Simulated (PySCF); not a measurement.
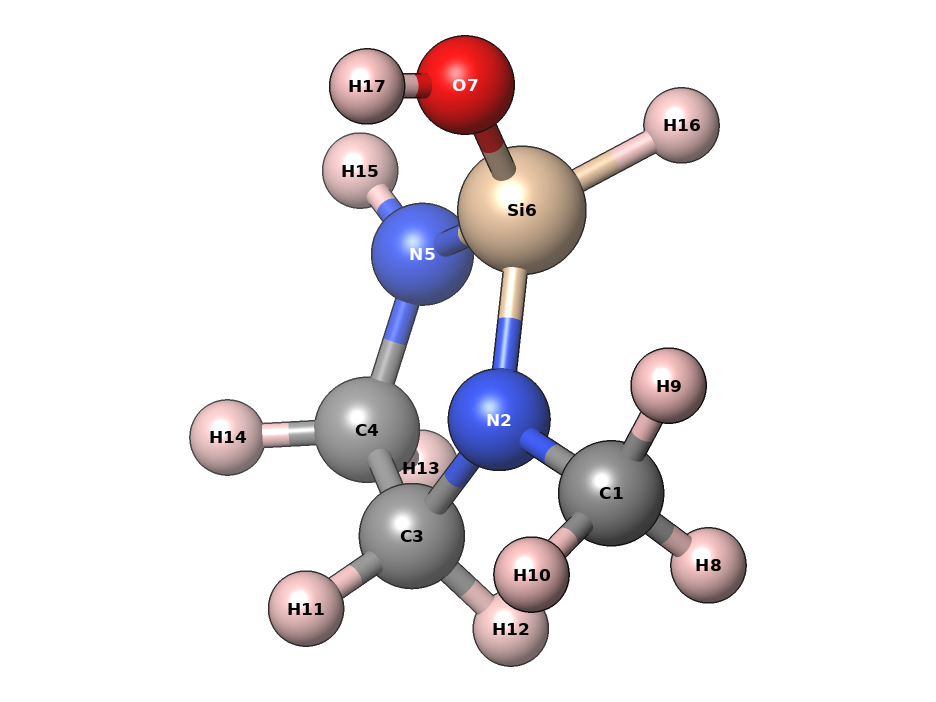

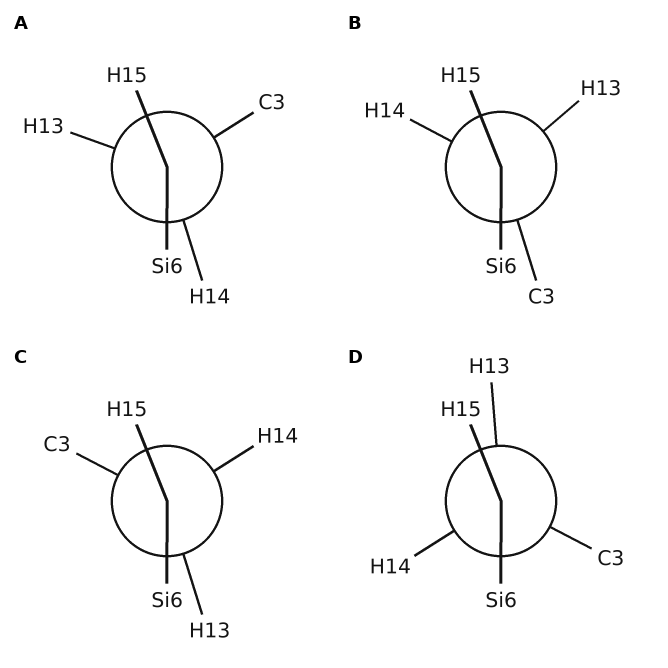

Depth is shown by fading: the farther an atom, the more it takes the colour of the background. Bonds that would overlap in a projection are set slightly apart. Geometry: a frame of a GFN2-xTB molecular-dynamics simulation, not a minimum.

Which Newman projection shows the view along N5–C4, with N5 in front?

B. The torsion angle Si6–N5–C4–C3 is −2°, synperiplanar (eclipsed).

Timing: the PBE0/pcSseg-1 NMR shielding run behind this (17 atoms in its input) took 35 s of wall time on one thread of Arm Neoverse N1, with a peak memory of 0.81 GiB. The host was shared with other jobs.
